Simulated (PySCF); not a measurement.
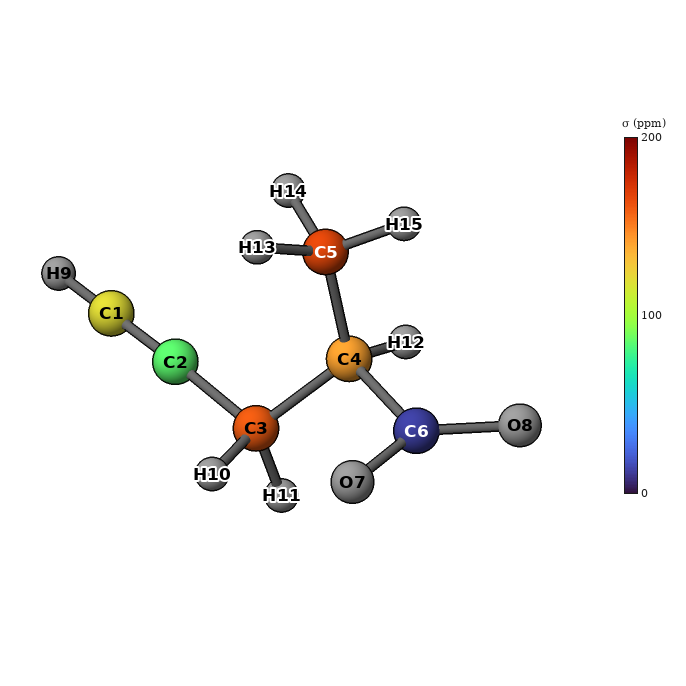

Atoms are coloured by their isotropic NMR shieldings (C only, the others grey). Charge −1, singlet. Geometry: a frame of a GFN2-xTB molecular-dynamics simulation, not a minimum. Properties computed with GIAO PBE0/pcSseg-1 NMR shielding, non-relativistic, gas phase (PySCF 2.14.0).

> Which C atom is the most shielded (lowest chemical shift)?

C5 (164.9 ppm).

> Which C atom is the least shielded (highest chemical shift)?

C6 (13.4 ppm).

> How wide is the range of C shifts?

151.5 ppm.

List the isotropic NMR shieldings of the C atoms.

```tsv
atom	σ (ppm)
C1	120.2
C2	85.1
C3	159.1
C4	139.9
C5	164.9
C6	13.4
```

Cost: the PBE0/pcSseg-1 NMR shielding run behind this (15 atoms in its input) needed 67 s of wall time on one thread (processor not recorded).
